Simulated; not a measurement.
```csv
atom,x (Å),y (Å),z (Å)
O,0.2673,-1.5060,-0.5219
C,0.1336,-0.5259,0.4611
C,-0.3458,0.7939,-0.1074
F,-1.5494,0.7026,-0.6705
F,0.5030,1.2411,-1.0496
F,-0.4097,1.7224,0.8535
H,0.9475,-1.2312,-1.1437
H,-0.6133,-0.8718,1.1771
H,1.0669,-0.3251,1.0015
```

Geometry: PBE0-D4/def2-TZVP.

All numbers below come from RKS PBE0-D4/def2-TZVPP.

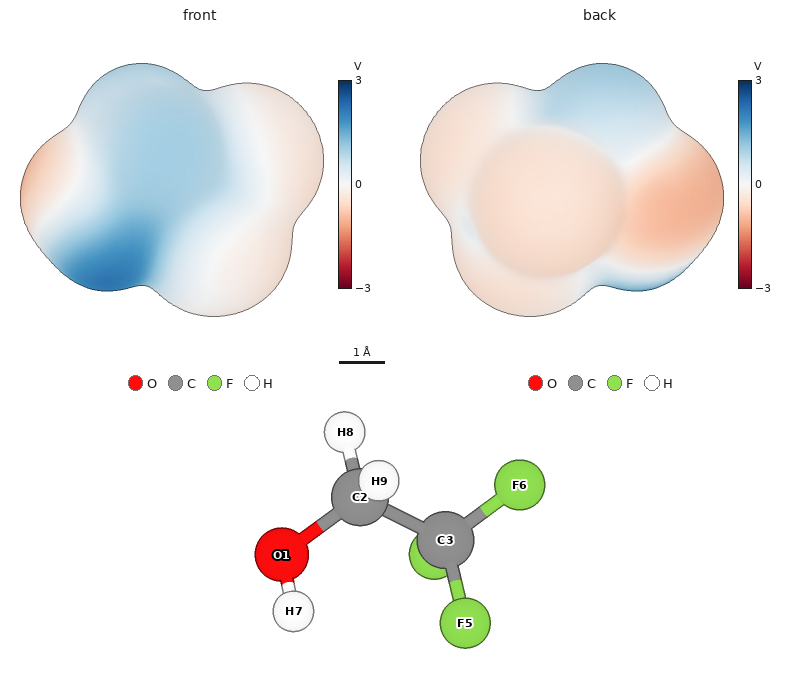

C₂H₃F₃O. The molecular electrostatic potential painted on the density surface at 0.001 e/bohr³, seen from the front and from behind; the colour scale runs from red (negative) to blue (positive). The bare structure is drawn below in the same view.

### Which sites attract a positive test charge, and which a negative one?

A positive charge is drawn to the negative regions and a negative charge to the positive ones. The most negative region (about −1.0 V) lies over O1, the most positive (about +2.1 V) over H7. O1 is a likely acceptor of a hydrogen bond.

A run of the PBE0-D4/def2-TZVPP single point behind this (9 atoms in its input) took 0.8 s on 4 threads of AMD EPYC 9R45. Command: `dft run in.yaml --threads 4 --pin off --events-out ev --progress --plain --max-ram 10444MiB`. The host was shared with other jobs. The program was a development build.
